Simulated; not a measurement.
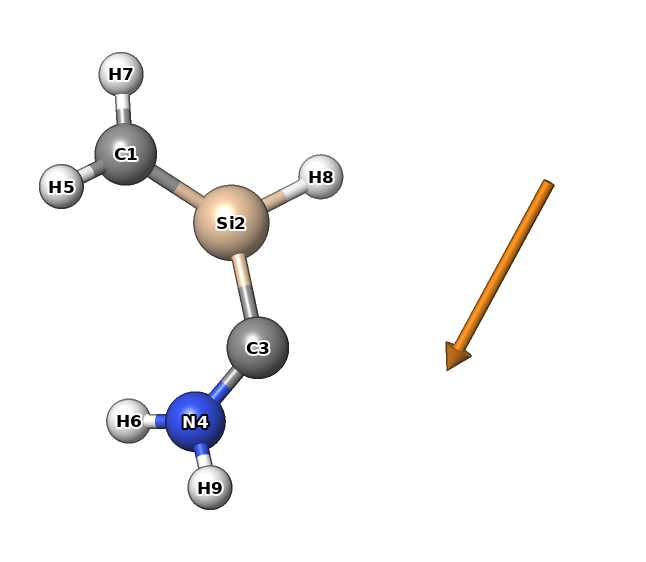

The arrow beside the molecule shows the direction of the dipole moment, from the negative to the positive end (its length means nothing). Computed geometry: PBE0-D4/def2-TZVP optimisation. No frequency run is at hand to confirm it as a minimum. Level of theory: RKS PBE0-D4/def2-TZVP.

Estimate the dipole moment.

3.30 D; it points from the side of H7, H8 to the side of H6, H9 (the outermost atoms at the two ends).

The PBE0-D4/def2-TZVP run behind this (9 atoms in its input) needed 31 s of wall time on 2 threads of Arm Neoverse V2. The host was shared, so the time is rough. The program was a development build.
